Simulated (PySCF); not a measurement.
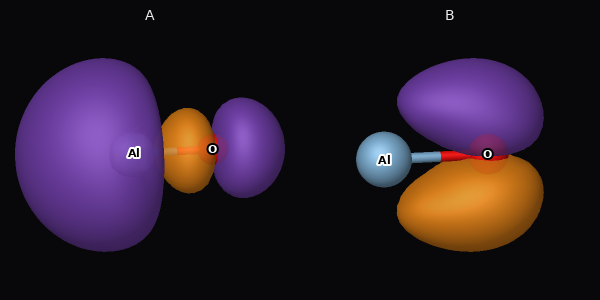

The picture shows: AlO (charge −1). Two frontier orbitals, each drawn at the value that holds 80 % of its norm (orange and purple are the two phases), in no order; of a degenerate pair one member is drawn.

Method: PBE0/aug-cc-pVDZ(-PP), non-relativistic Hamiltonian with scalar-relativistic core potentials where named, at a bond length of 1.649 Å in PySCF.

**Label each orbital by symmetry, say whether it is occupied, and order them by energy.**

Orbital B: π, occupied, −1.49 eV; mainly on O (85 %).
Orbital A: σ, occupied, −0.65 eV; mainly on Al (75 %).
